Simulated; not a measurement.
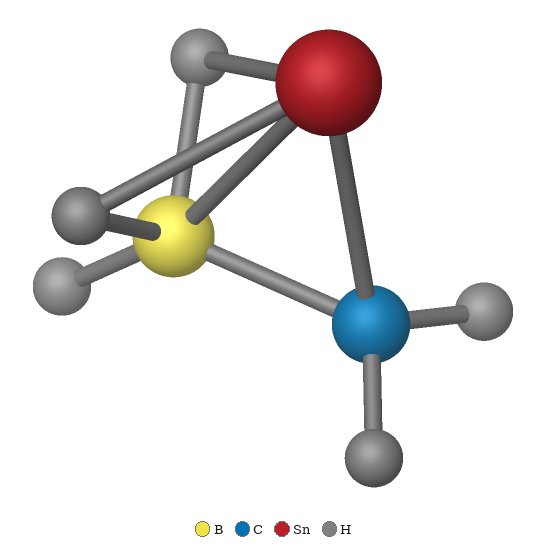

The computed structure is the end point of a PBE0-D4/def2-TZVP optimisation. No frequency run is at hand to confirm it as a minimum.

Description:

Formula CH₅BSn. This geometry has Cs symmetry.

Cost: the PBE0-D4/def2-TZVP run behind this (8 atoms in its input) needed 25 s on 2 threads of Arm Neoverse V1. The host was shared with other jobs. The program was a development build.
